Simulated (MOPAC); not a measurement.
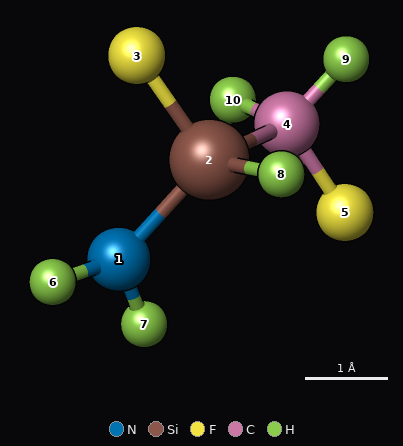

Fig. 1: The input geometry (ball-and-stick view, seen at a tilt; atoms are numbered from 1 in the order of the input). Bond lengths as drawn: C–F 1.38 Å, C–H 1.09 Å, C–Si 1.91 Å, F–Si 1.61 Å, H–N 1.01 to 1.11 Å, H–Si 1.46 Å and N–Si 1.71 Å.

## Property calculation, with input and output: CH5F2NSi

CH5F2NSi, SMILES N[SiH](F)CF, computed with MNDO, closed shell, COSMO solvent acetonitrile (MOPAC 23.2.5).

A bond length was changed on purpose from its optimised value.

**The program's output**
```
MOPAC v23.2.5
MNDO CALCULATION RESULTS

 *  MNDO       - The MNDO Hamiltonian to be used
 *  EPS=35.7   - USE COSMO IMPLICIT SOLVATION MODEL
 *  1SCF       - DO 1 SCF AND THEN STOP
 *  THREADS=1  - MULTI-THREADING NOT USED
 *  AUX        - OUTPUT AUXILIARY INFORMATION
 *  BONDS      - FINAL BOND-ORDER MATRIX TO BE PRINTED
 *  PI         - BONDS MATRIX, SPLIT INTO SIGMA-PI-DELL COMPONENTS, TO BE PRINTED
MNDO 1SCF PI BONDS EPS=35.7 THREADS=1 AUX(PRECISION=6)
 CH5F2NSi charge 0

   ATOM   CHEMICAL          X               Y               Z
  NUMBER   SYMBOL      (ANGSTROMS)     (ANGSTROMS)     (ANGSTROMS)

     1       N         -0.98949000  *   0.19842000  *   1.14831400  *
     2      Si          0.27271000  *  -0.55908000  *   0.28145400  *
     3       F          1.58607000  *  -0.40029000  *   1.20246400  *
     4       C          0.55949000  *   0.48721000  *  -1.28928600  *
     5       F         -0.56953000  *   0.49326000  *  -2.08902600  *
     6       H         -1.20183000  *  -0.09243000  *   2.19616000  *
     7       H         -1.83493000  *   0.46417000  *   0.67048400  *
     8       H          0.20811000  *  -1.98447000  *  -0.00980600  *
     9       H          1.36864000  *   0.09832000  *  -1.91054600  *
    10       H          0.77482000  *   1.53330000  *  -1.05913600  *

          CARTESIAN COORDINATES

    NO.       ATOM           X           Y           Z

     1         N         -0.9895      0.1984      1.1483
     2        Si          0.2727     -0.5591      0.2815
     3         F          1.5861     -0.4003      1.2025
     4         C          0.5595      0.4872     -1.2893
     5         F         -0.5695      0.4933     -2.0890
     6         H         -1.2018     -0.0924      2.1962
     7         H         -1.8349      0.4642      0.6705
     8         H          0.2081     -1.9845     -0.0098
     9         H          1.3686      0.0983     -1.9105
    10         H          0.7748      1.5333     -1.0591

           Empirical Formula: C H5 N Si F2  =    10 atoms

      MOLECULAR POINT GROUP   :   C1

      RHF CALCULATION, NO. OF DOUBLY OCCUPIED LEVELS = 16

 -------------------------------------------------------------------------------
 MNDO 1SCF PI BONDS EPS=35.7 THREADS=1 AUX(PRECISION=6)
 CH5F2NSi charge 0

     1SCF WAS SPECIFIED, SO BFGS WAS NOT USED
     SCF FIELD WAS ACHIEVED

                              MNDO CALCULATION

          FINAL HEAT OF FORMATION =       -170.52563 KCAL/MOL =    -713.47924 KJ/MOL
          VAN DER WAALS AREA      =        120.16 SQUARE ANGSTROMS

          DIELECTRIC ENERGY       =         -0.34495 EV
          COSMO AREA              =        120.16 SQUARE ANGSTROMS
          COSMO VOLUME            =        109.12 CUBIC ANGSTROMS

          IONIZATION POTENTIAL    =         10.255423 EV
          HOMO LUMO ENERGIES (EV) =        -10.255  1.752
          NO. OF FILLED LEVELS    =         16
          MOLECULAR WEIGHT        =         97.1395         POINT GROUP:  C1

          MOLECULAR DIMENSIONS (Angstroms)

            Atom       Atom       Distance
            H     9    H     6     4.84858
            F     3    F     5     3.66821
            H    10    H     8     3.36146

          SCF CALCULATIONS        =          2

          WALL-CLOCK TIME         =      0.016 SECONDS
          COMPUTATION TIME        =      0.010 SECONDS

   ATOM   CHEMICAL          X               Y               Z
  NUMBER   SYMBOL      (ANGSTROMS)     (ANGSTROMS)     (ANGSTROMS)

     1       N         -0.98949000  *   0.19842000  *   1.14831400  *
     2      Si          0.27271000  *  -0.55908000  *   0.28145400  *
     3       F          1.58607000  *  -0.40029000  *   1.20246400  *
     4       C          0.55949000  *   0.48721000  *  -1.28928600  *
     5       F         -0.56953000  *   0.49326000  *  -2.08902600  *
     6       H         -1.20183000  *  -0.09243000  *   2.19616000  *
     7       H         -1.83493000  *   0.46417000  *   0.67048400  *
     8       H          0.20811000  *  -1.98447000  *  -0.00980600  *
     9       H          1.36864000  *   0.09832000  *  -1.91054600  *
    10       H          0.77482000  *   1.53330000  *  -1.05913600  *

                             CARTESIAN COORDINATES

   1    N       -0.989490000     0.198420000     1.148314000
   2   Si        0.272710000    -0.559080000     0.281454000
   3    F        1.586070000    -0.400290000     1.202464000
   4    C        0.559490000     0.487210000    -1.289286000
   5    F       -0.569530000     0.493260000    -2.089026000
   6    H       -1.201830000    -0.092430000     2.196160000
   7    H       -1.834930000     0.464170000     0.670484000
   8    H        0.208110000    -1.984470000    -0.009806000
   9    H        1.368640000     0.098320000    -1.910546000
  10    H        0.774820000     1.533300000    -1.059136000

           Empirical Formula: C H5 N Si F2  =    10 atoms

      MOLECULAR POINT GROUP   :   C1

                  EIGENVALUES
 -45.75662 -43.07007 -31.92447 -27.12053 -17.81989 -17.12996 -17.00561 -16.80359
 -15.96570 -15.73787 -15.51875 -14.83208 -13.52874 -12.94298 -11.32368 -10.25542
   1.75236   2.09518   2.63726   3.74805   3.81702   4.63905   5.09313   5.25162
   6.30374

              NET ATOMIC CHARGES AND DIPOLE CONTRIBUTIONS

  ATOM NO.   TYPE          CHARGE      No. of ELECS.   s-Pop       p-Pop
    1          N          -0.729425        5.7294     1.57683     4.15259
    2         Si           1.621458        2.3785     0.93043     1.44811
    3          F          -0.530759        7.5308     1.87201     5.65875
    4          C          -0.137878        4.1379     1.27701     2.86087
    5          F          -0.287480        7.2875     1.89545     5.39202
    6          H           0.171518        0.8285     0.82848
    7          H           0.154803        0.8452     0.84520
    8          H          -0.312685        1.3127     1.31269
    9          H           0.025142        0.9749     0.97486
   10          H           0.025305        0.9747     0.97469
 DIPOLE           X         Y         Z       TOTAL
 POINT-CHG.    -0.444    -1.585     0.805     1.832
 HYBRID        -0.357     0.209    -0.046     0.416
 SUM           -0.801    -1.376     0.759     1.764

          ATOMIC ORBITAL ELECTRON POPULATIONS

     Atom    s        px        py        pz
    1  N   1.57683   1.26379   1.75255   1.13626
    2 Si   0.93043   0.44645   0.51821   0.48344
    3  F   1.87201   1.80028   1.96808   1.89039
    4  C   1.27701   0.78922   1.04194   1.02971
    5  F   1.89545   1.60807   1.98478   1.79917
    6  H   0.82848
    7  H   0.84520
    8  H   1.31269
    9  H   0.97486
   10  H   0.97469

          SIGMA-PI BOND-ORDER MATRIX

                 S-SIGMA    P-SIGMA      P-PI     S-SIGMA    P-SIGMA      P-PI
                  N  1       N  1       N  1      Si  2      Si  2      Si  2
------------------------------------------------------------------------------
 S-SIGMA  N  1   0.619496
 P-SIGMA  N  1   0.000000   2.047440
   P-PI   N  1   0.000000   0.000000   0.100123
 S-SIGMA Si  2   0.070849   0.132023   0.001830   0.981528
 P-SIGMA Si  2   0.156232   0.358140   0.007229   0.000000   1.975404
   P-PI  Si  2   0.001369   0.002691   0.076163   0.000000   0.000000   0.201760
 S-SIGMA  F  3   0.001588   0.001334   0.000166   0.052723   0.139184   0.000190
 P-SIGMA  F  3   0.005302   0.002994   0.000274   0.077076   0.356974   0.000277
   P-PI   F  3   0.000474   0.000706   0.004203   0.000103   0.000007   0.089766
 S-SIGMA  C  4   0.003597   0.001639   0.000280   0.093053   0.149720   0.000214
 P-SIGMA  C  4   0.005290   0.001169   0.000372   0.177048   0.344038   0.000132
   P-PI   C  4   0.001557   0.000707   0.000115   0.000549   0.002139   0.004504
 S-SIGMA  F  5   0.000043   0.000054   0.000049   0.000204   0.000049   0.000125
 P-SIGMA  F  5   0.000001   0.000060   0.000112   0.002208   0.002508   0.003733
   P-PI   F  5   0.000024   0.000001   0.000022   0.000002   0.000407   0.000296
 S-SIGMA  H  6   0.172730   0.768445   0.002108   0.000222   0.007604   0.007023
 S-SIGMA  H  7   0.193797   0.757435   0.001915   0.000538   0.005671   0.008219
 S-SIGMA  H  8   0.006157   0.019714   0.005126   0.371974   0.441014   0.001419
 S-SIGMA  H  9   0.000444   0.000231   0.000114   0.000700   0.002342   0.002555
 S-SIGMA  H 10   0.000041   0.000097   0.000045   0.000425   0.002147   0.003085

                 S-SIGMA    P-SIGMA      P-PI     S-SIGMA    P-SIGMA      P-PI
                  F  3       F  3       F  3       C  4       C  4       C  4
------------------------------------------------------------------------------
 S-SIGMA  F  3   0.204388
 P-SIGMA  F  3   0.000000   0.466530
   P-PI   F  3   0.000000   0.000000   0.100217
 S-SIGMA  C  4   0.001492   0.003791   0.000336   0.879638
 P-SIGMA  C  4   0.001153   0.003129   0.001188   0.000000   2.778126
   P-PI   C  4   0.000404   0.002220   0.001169   0.000000   0.000000   0.049262
 S-SIGMA  F  5   0.000003   0.000034   0.000001   0.015094   0.122068   0.000130
 P-SIGMA  F  5   0.000197   0.000655   0.000005   0.114321   0.639523   0.000009
   P-PI   F  5   0.000001   0.000004   0.000032   0.000543   0.000070   0.026294
 S-SIGMA  H  6   0.000025   0.000096   0.000834   0.001278   0.003561   0.000725
 S-SIGMA  H  7   0.000348   0.002347   0.000057   0.000000   0.000000   0.000057
 S-SIGMA  H  8   0.005563   0.011338   0.001115   0.013281   0.019394   0.004724
 S-SIGMA  H  9   0.000001   0.000002   0.000078   0.241159   0.729407   0.001932
 S-SIGMA  H 10   0.000015   0.000018   0.000142   0.239838   0.730586   0.002027

                 S-SIGMA    P-SIGMA      P-PI     S-SIGMA    S-SIGMA    S-SIGMA
                  F  5       F  5       F  5       H  6       H  7       H  8
------------------------------------------------------------------------------
 S-SIGMA  F  5   0.138268
 P-SIGMA  F  5   0.000000   0.783983
   P-PI   F  5   0.000000   0.000000   0.035716
 S-SIGMA  H  6   0.000001   0.000046   0.000022   0.970582
 S-SIGMA  H  7   0.000004   0.000028   0.000009   0.005456   0.976036
 S-SIGMA  H  8   0.000134   0.000040   0.000059   0.000007   0.000094   0.902228
 S-SIGMA  H  9   0.000136   0.010294   0.003948   0.000397   0.000019   0.000100
 S-SIGMA  H 10   0.000139   0.010243   0.003982   0.000002   0.000042   0.000975

                 S-SIGMA    S-SIGMA
                  H  9       H 10
------------------------------
 S-SIGMA  H  9   0.999368
 S-SIGMA  H 10   0.005509   0.999360

          BONDING CONTRIBUTION OF EACH M.O.

  0.8341  0.6674  1.2468  1.2614  1.1954  1.2108  0.9226  1.5753  0.9667  1.0780
  0.5118  0.5431  1.1205  1.3103  1.2922  0.4730 -2.1292 -1.5999 -1.5804 -1.4349
 -1.9252 -1.7653 -2.0040 -1.8994 -1.8710

            (VALENCIES)   BOND ORDERS

     1  N     (2.767)     7  H 0.953     6  H 0.943     2 Si 0.807     8  H 0.031     3  F 0.017     4  C 0.015

     2 Si     (3.159)     8  H 0.814     1  N 0.807     4  C 0.771     3  F 0.716     6  H 0.015     7  H 0.014

     3  F     (0.771)     2 Si 0.716     8  H 0.018     1  N 0.017     4  C 0.015

     4  C     (3.707)     9  H 0.972    10  H 0.972     5  F 0.918     2 Si 0.771     8  H 0.037     3  F 0.015
                          1  N 0.015

     5  F     (0.958)     4  C 0.918     9  H 0.014    10  H 0.014

     6  H     (0.971)     1  N 0.943     2 Si 0.015

     7  H     (0.976)     1  N 0.953     2 Si 0.014

     8  H     (0.902)     2 Si 0.814     4  C 0.037     1  N 0.031     3  F 0.018

     9  H     (0.999)     4  C 0.972     5  F 0.014

    10  H     (0.999)     4  C 0.972     5  F 0.014

 *                    *
 * JOB ENDED NORMALLY *
 *                    *

 TOTAL JOB TIME:             0.02 SECONDS

 == MOPAC DONE ==
```

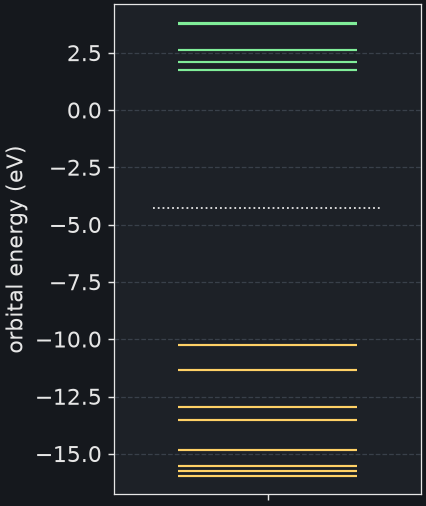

Fig. 2: Orbital energies near the frontier; the dotted line parts filled from empty levels, and levels within 0.02 eV of each other stand side by side. Highest filled −10.26 eV, lowest empty 1.75 eV, 12.01 eV apart.

This output came from the following input.

**Input file (run.mop)**
```
MNDO 1SCF PI BONDS EPS=35.7 THREADS=1 AUX(PRECISION=6)
CH5F2NSi charge 0

N     -0.989490     0.198420     1.148314
Si     0.272710    -0.559080     0.281454
F      1.586070    -0.400290     1.202464
C      0.559490     0.487210    -1.289286
F     -0.569530     0.493260    -2.089026
H     -1.201830    -0.092430     2.196160
H     -1.834930     0.464170     0.670484
H      0.208110    -1.984470    -0.009806
H      1.368640     0.098320    -1.910546
H      0.774820     1.533300    -1.059136
```

Launched with:
```bash
mopac run.mop
```

**Key numbers**

```tsv
quantity	value
outcome	converged
heat of formation	−170.53 kcal/mol
basis functions	25
HOMO	−10.26 eV
LUMO	1.75 eV
dipole moment	1.76 D
hardware	1 thread of Arm Neoverse V1, 24 GiB of memory available, shared host
peak memory	0.12 GiB
```

**Remarks**

MOPAC's energies along a path are heats of formation.
